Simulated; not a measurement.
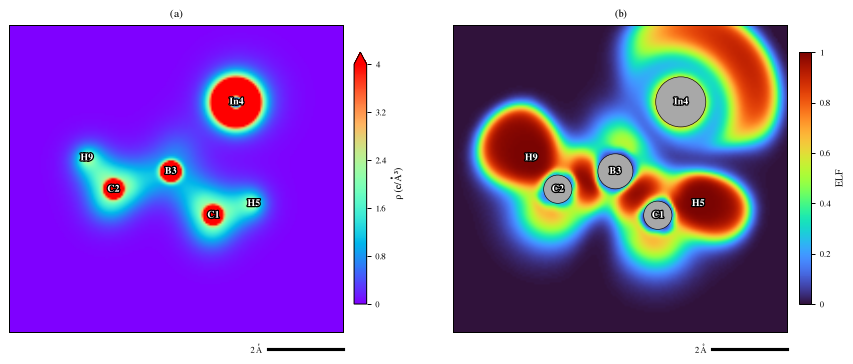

The picture shows: C₂H₈BIn. (a) electron density; (b) electron localisation function on the plane of atoms B3, C2 and H9. Grey discs cover the atomic cores in the ELF map.

Geometry: B3LYP-D3(BJ)/def2-SVP; core potentials replace the inner electrons of In.

Level of theory: isolated molecule in a Gaussian basis; Kohn-Sham density functional theory, functional PBE0.

The calculation's input:

```
crystal:
  periodic: [false, false, false]
  atoms:
    - {symbol: C, position_ang: [-0.316271, 1.728609, -0.626649]}
    - {symbol: C, position_ang: [1.530822, -0.101681, -1.535589]}
    - {symbol: B, position_ang: [-0.012906, 0.271726, -1.286862]}
    - {symbol: In, position_ang: [-2.481316, -0.320868, -1.414924]}
    - {symbol: H, position_ang: [-1.379495, 2.002517, -0.448004]}
    - {symbol: H, position_ang: [0.176648, 1.810256, 0.357257]}
    - {symbol: H, position_ang: [0.088438, 2.529031, -1.269497]}
    - {symbol: H, position_ang: [2.097379, -0.082196, -0.587368]}
    - {symbol: H, position_ang: [1.674010, -1.098898, -1.983563]}
    - {symbol: H, position_ang: [2.009295, 0.633034, -2.207701]}
    - {symbol: H, position_ang: [-0.652559, 0.164597, -2.410191]}
    - {symbol: H, position_ang: [-0.552066, -0.654642, -0.556356]}
basis:
  gaussian: {orbitals: def2-TZVPD}
output: {forces: true, orbitals: {seedname: orbitals}}
hamiltonian: {xc: {name: PBE0}}
total_charge: 0
```

Run with:

```sh
dft run input.yaml --threads 2 --pin off --max-ram 4350MiB --events-out events.jsonl --progress --plain --runs-dir runs
```

> Interpret the plot.

- The plane passes through C, B, In and H nuclei.
- C–B (1.61 Å): ρ at the midpoint is about 1.3 e/Å³; the ELF peaks at about 1 between the atoms: a shared electron pair.
- In–B (2.54 Å): ρ is about 0.28 e/Å³ halfway; the ELF is about 0.15 at the midpoint.
- C–H (1.10 Å): the density is about 1.9 e/Å³ at the midpoint; the ELF climbs to about 1 towards the hydrogen, as it does in any bond to H: an ordinary covalent bond to hydrogen.

The run behind this (12 atoms in its input) needed 10 s of wall time on 2 threads of Arm Neoverse V1. The host was shared, and the program was a development build.
